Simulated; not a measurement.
# EuPd2As2: the cost of one run

Method: DFT PBE, scalar-relativistic, plane waves, PAW.

## 1. The structure to begin with

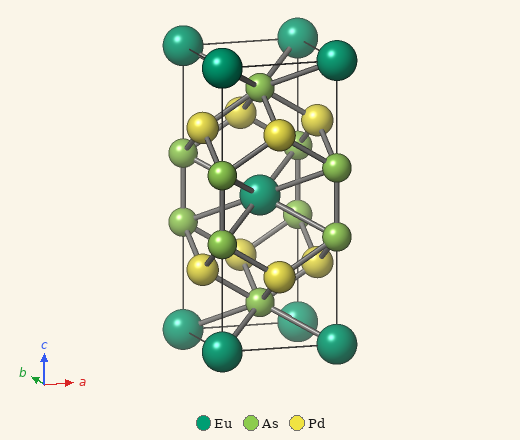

The starting structure, seen slightly off an axis (europium teal, arsenic green, palladium yellow). Atoms on the faces are drawn again on the opposite ones. The cell drawn here is the conventional one.

Coordinates:

```
CELL_PARAMETERS angstrom
-2.17687 2.17687 5.20045
2.17687 -2.17687 5.20045
2.17687 2.17687 -5.20045
ATOMIC_POSITIONS crystal
Eu 0.00000 0.00000 0.00000
As 0.37852 0.37852 0.00000
As 0.62148 0.62148 0.00000
Pd 0.25000 0.75000 0.50000
Pd 0.75000 0.25000 0.50000
```

This cell comes from an earlier session at PBE: 19.715 Å³/atom at -0.01 GPa, on a 14×14×14 mesh.

## 2. Ferromagnetic, larger cell

File input.yaml:

```yaml
crystal:
  lattice:
    - [4.3537442893, 0.0, 0.0]
    - [0.0, 4.3537442893, 0.0]
    - [0.0, 0.0, 10.4009058414]
  atoms:
    - { symbol: Eu, position: [0.0, 0.0, 0.0], spin: 7.0 }
    - { symbol: As, position: [0.0, 0.0, 0.3785222852] }
    - { symbol: As, position: [0.0, 0.0, 0.6214777148] }
    - { symbol: Pd, position: [0.5, 0.0, 0.25] }
    - { symbol: Pd, position: [0.0, 0.5, 0.25] }
    - { symbol: Eu, position: [0.5, 0.5, 0.5], spin: 7.0 }
    - { symbol: As, position: [0.5, 0.5, 0.8785222852] }
    - { symbol: As, position: [0.5, 0.5, 1.1214777148] }
    - { symbol: Pd, position: [1.0, 0.5, 0.75] }
    - { symbol: Pd, position: [0.5, 1.0, 0.75] }
basis:
  ecutwfc: 420
  ecutrho_ratio: 4
kpoints:
  mp_grid: { grid: [8, 8, 4] }
hamiltonian:
  xc: pbe
scf:
  occupations: { method: gaussian, width: 0.05 }
  lower_state_search: "off"
output:
  forces: true
  stress: true
  eigenvalues: true
  populations: true
magnetization:
  spin_polarized: true
```

Started as:

```sh
$ dft run input.yaml --threads 4 --pin off --max-ram 10240MiB --backend cpu --events-out ev --progress --plain --runs-dir out
```

What time and memory should one allow on 4 threads of AMD EPYC 9R14 (Zen 4), shared host?

About 41 s, with a peak of 1.6 GiB.
